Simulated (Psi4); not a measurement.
# UTPSS/def2-SVPD run of C3HO (SMILES [CH]=C=C=O)

What is the energy change on altering one bond length of C3HO at UTPSS/def2-SVPD? 

The results are computed with Psi4 1.11.

## (1) The molecule

C3HO: 5 atoms, total charge 0, spin state doublet. SMILES: `[CH]=C=C=O`. The shape is that of a GFN2-xTB optimisation.

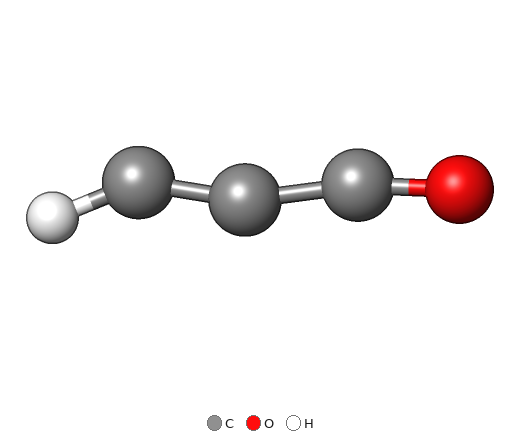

Viewed from a chosen angle; carbon grey, oxygen red, hydrogen white.

## (2) The energy at UTPSS/def2-SVPD

input.dat

```
memory 1.6 GB

molecule {
  0 2
  C     -0.42241048     2.37313696    -0.51789834
  C     -0.11706853     0.06546011    -0.09539337
  C      0.75989667    -2.05908338     0.77170746
  O      1.25623324    -4.14415049     1.32817511
  H     -1.47665089     3.76463680    -1.48657195
  units au
  symmetry c1
}

set reference uks
set puream true
set e_convergence 1e-09
set d_convergence 1e-08
set scf_type pk
set dft_radial_points 99
set dft_spherical_points 590
set maxiter 200

e, wfn = energy('tpss/def2-SVPD', return_wfn=True)
oeprop(wfn, 'MAYER_INDICES', 'WIBERG_LOWDIN_INDICES', 'QUADRUPOLE', title='TPSS')
print_variables()
```

Command:

```bash
$ psi4 -n 1 input.dat output.dat
```

output.dat:

```text
[...]
  Running in c1 symmetry.
[...]
  Nuclear repulsion =   82.552425669854614
[...]
  Multiplicity = 2
[...]
  Nalpha       = 14
  Nbeta        = 13
[...]
    Number of basis functions: 91
[...]
   @UKS iter   1:  -189.68734763330269   -2.20385e-01   7.04802e-03 ADIIS/DIIS
[...]
   @UKS iter  15:  -189.90910345212808   -5.91172e-12   4.38624e-09 DIIS
[...]
   @S^2 Observed:                7.608367089E-01
[...]
    Orbital Energies [Eh]
    ---------------------
    Alpha Occupied:
       1A    -18.976433     2A    -10.127745     3A    -10.056728
       4A    -10.039543     5A     -1.043527     6A     -0.756363
       7A     -0.650930     8A     -0.494937     9A     -0.466759
      10A     -0.428898    11A     -0.425406    12A     -0.310855
      13A     -0.302208    14A     -0.166651
    Alpha Virtual:
      15A     -0.135244    16A     -0.002224    17A      0.029799
      18A      0.050117    19A      0.072065    20A      0.086053
      21A      0.093134    22A      0.096035    23A      0.133448
      24A      0.140867    25A      0.161877    26A      0.173138
[...]
  @UKS Final Energy:  -189.90910345212808
   => Energetics <=
    Nuclear Repulsion Energy =             82.5524256698546139
    One-Electron Energy =                -419.5005607002641455
    Two-Electron Energy =                 172.1510761831838749
    DFT Exchange-Correlation Energy =     -25.1120446049024473
    Empirical Dispersion Energy =           0.0000000000000000
    VV10 Nonlocal Energy =                  0.0000000000000000
    Total Energy =                       -189.9091034521280790
[...]
 Multipole Moments:
 ------------------------------------------------------------------------------------
     Multipole            Electronic (a.u.)      Nuclear  (a.u.)        Total (a.u.)
 ------------------------------------------------------------------------------------
 L = 1.  Multiply by 2.5417464519 to convert [e a0] to [Debye]
 Dipole X            :          0.6312974           -0.9292674           -0.2979700
 Dipole Y            :         -1.8358410            2.4021025            0.5662615
 Dipole Z            :          0.6517858           -0.9377380           -0.2859522
 Magnitude           :                                                    0.7008615
 L = 2.  Multiply by 1.3450342976 to convert [e a0^2] to [Debye ang]
 Quadrupole XX       :        -32.0532189           15.8280652          -16.2251536
 Quadrupole XY       :         51.7279728          -52.8020549           -1.0740821
[...]
```

It took 1.8 min on 1 thread of AMD EPYC 7R43 (Zen 3), shared host; peak memory 0.9 GiB.

## (3) The distorted shape: energy and forces at UTPSS/def2-SVPD

job.json

```json
{
 "schema_name": "qcschema_input",
 "schema_version": 1,
 "molecule": {
  "schema_name": "qcschema_molecule",
  "schema_version": 2,
  "symbols": ["C", "C", "C", "O", "H"],
  "geometry": [-0.46820421, 2.71923275, -0.58126464, -0.11706853, 0.06546011, -0.09539337, 0.75989667, -2.05908338, 0.77170746, 1.25623324, -4.14415049, 1.32817511, -1.52244462, 4.11073258, -1.54993825],
  "molecular_charge": 0,
  "molecular_multiplicity": 2,
  "fix_symmetry": "c1"
 },
 "driver": "gradient",
 "model": {
  "method": "tpss",
  "basis": "def2-SVPD"
 },
 "keywords": {
  "reference": "uks",
  "puream": true,
  "e_convergence": 1e-09,
  "d_convergence": 1e-08,
  "scf_type": "pk",
  "dft_radial_points": 99,
  "dft_spherical_points": 590,
  "maxiter": 200,
  "scf_properties": ["DIPOLE", "WIBERG_LOWDIN_INDICES", "MAYER_INDICES"]
 }
}
```

Command:

```bash
$ psi4 --qcschema job.json -n 1 --memory 1600MB
```

stdout:

```text
[...]
  Running in c1 symmetry.
[...]
  Nuclear repulsion =   79.533104604922443
[...]
  Multiplicity = 2
[...]
  Nalpha       = 14
  Nbeta        = 13
[...]
    Number of basis functions: 91
[...]
   @UKS iter   1:  -189.70483484761775   -4.03091e-01   6.47027e-03 ADIIS/DIIS
[...]
   @UKS iter  16:  -189.88386695518591   -1.36424e-12   6.08326e-09 DIIS
[...]
   @S^2 Observed:                7.752897672E-01
[...]
    Orbital Energies [Eh]
    ---------------------
    Alpha Occupied:
       1A    -18.975205     2A    -10.131155     3A    -10.098505
       4A    -10.061983     5A     -1.042848     6A     -0.736523
       7A     -0.644784     8A     -0.493053     9A     -0.464176
      10A     -0.424813    11A     -0.421725    12A     -0.298010
      13A     -0.283274    14A     -0.186818
    Alpha Virtual:
      15A     -0.156079    16A     -0.004265    17A      0.020655
      18A      0.044415    19A      0.051516    20A      0.084732
      21A      0.092433    22A      0.095018    23A      0.109095
      24A      0.134925    25A      0.139015    26A      0.170596
[...]
  @UKS Final Energy:  -189.88386695518591
   => Energetics <=
    Nuclear Repulsion Energy =             79.5331046049224426
    One-Electron Energy =                -413.4756953378470143
    Two-Electron Energy =                 169.0482748255867591
    DFT Exchange-Correlation Energy =     -24.9895510478480816
    Empirical Dispersion Energy =           0.0000000000000000
    VV10 Nonlocal Energy =                  0.0000000000000000
    Total Energy =                       -189.8838669551859084
[...]
 Multipole Moments:
 ------------------------------------------------------------------------------------
     Multipole            Electronic (a.u.)      Nuclear  (a.u.)        Total (a.u.)
 ------------------------------------------------------------------------------------
 L = 1.  Multiply by 2.5417464519 to convert [e a0] to [Debye]
 Dipole X            :          0.6498872           -0.9463812           -0.2964939
 Dipole Y            :         -1.8483137            2.5314435            0.6831298
 Dipole Z            :          0.6678289           -0.9614189           -0.2935900
 Magnitude           :                                                    0.8004811
[...]
  -Total Gradient:
     Atom            X                  Y                   Z
    ------   -----------------  -----------------  -----------------
       1       -0.046711856756     0.148265597574    -0.049271174942
       2        0.028580842304    -0.140610349524     0.034024690845
       3        0.006364222489    -0.017069008885     0.006239576417
       4       -0.007762969392     0.019599778059    -0.007686547746
       5        0.019530475359    -0.010182661734     0.016693526100
[...]
```

The result, in JSON:

```text
{
 "driver": "gradient",
 "model": {
  "method": "tpss",
  "basis": "def2-SVPD"
 },
 "success": true,
 "return_result": [-0.04671185675551165, 0.14826559757449023, -0.04927117494156896, 0.028580842303966708, -0.14061034952373577, 0.034024690845099875, 0.006364222489081247, -0.017069008885040732, 0.006239576416778438, -0.007762969392314301, 0.019599778058905226, -0.007686547746110772, 0.019530475358850136, -0.010182661733790482, 0.01669352610043398],
 "properties": {
  "calcinfo_nbasis": 91,
  "calcinfo_nmo": 91,
  "calcinfo_nalpha": 14,
  "calcinfo_nbeta": 13,
  "calcinfo_natom": 5,
  "nuclear_repulsion_energy": 79.53310460492244,
  "return_energy": -189.8838669551859,
  "return_gradient": [-0.04671185675551165, 0.14826559757449023, -0.04927117494156896, 0.028580842303966708, -0.14061034952373577, 0.034024690845099875, 0.006364222489081247, -0.017069008885040732, 0.006239576416778438, -0.007762969392314301, 0.019599778058905226, -0.007686547746110772, 0.019530475358850136, -0.010182661733790482, 0.01669352610043398],
  "scf_one_electron_energy": -413.475695337847,
  "scf_two_electron_energy": 169.04827482558676,
  "scf_xc_energy": -24.98955104784808,
  "scf_dipole_moment": [-0.2964939078338643, 0.6831297942347654, -0.29359003296620023],
  "scf_total_energy": -189.8838669551859,
  "scf_total_gradient": [-0.04671185675551165, 0.14826559757449023, -0.04927117494156896, 0.028580842303966708, -0.14061034952373577, 0.034024690845099875, 0.006364222489081247, -0.017069008885040732, 0.006239576416778438, -0.007762969392314301, 0.019599778058905226, -0.007686547746110772, 0.019530475358850136, -0.010182661733790482, 0.01669352610043398],
  "scf_iterations": 16
 }
}
```

Run time: 1.9 min. Hardware: 1 thread of AMD EPYC 7R43 (Zen 3), shared host; peak memory 0.9 GiB.

## (4) What came out

Level: UTPSS/def2-SVPD.

| quantity | value |
| --- | --- |
| first shape: total energy | -189.90910 Eh |
| first shape: dipole moment | 1.78 D |
| first shape: HOMO energy (highest over α and β) | -4.53 eV |
| first shape: LUMO energy (lowest over α and β) | -3.68 eV |
| first shape: ⟨S²⟩ | 0.761 |
| distorted shape: total energy | -189.88387 Eh |
| distorted shape: dipole moment | 2.03 D |
| distorted shape: HOMO energy (highest over α and β) | -5.08 eV |
| distorted shape: LUMO energy (lowest over α and β) | -4.25 eV |
| distorted shape: ⟨S²⟩ | 0.775 |
| distorted shape: largest force on an atom | 8.385 eV/Å |
| energy change with the C1–C2 bond stretched from 1.252 to 1.440 Å | 0.687 eV |

With the C1–C2 bond stretched from 1.252 to 1.440 Å the energy rises by 0.69 eV (15.8 kcal/mol). The first shape isn't relaxed at this level, so the change isn't measured from a minimum.
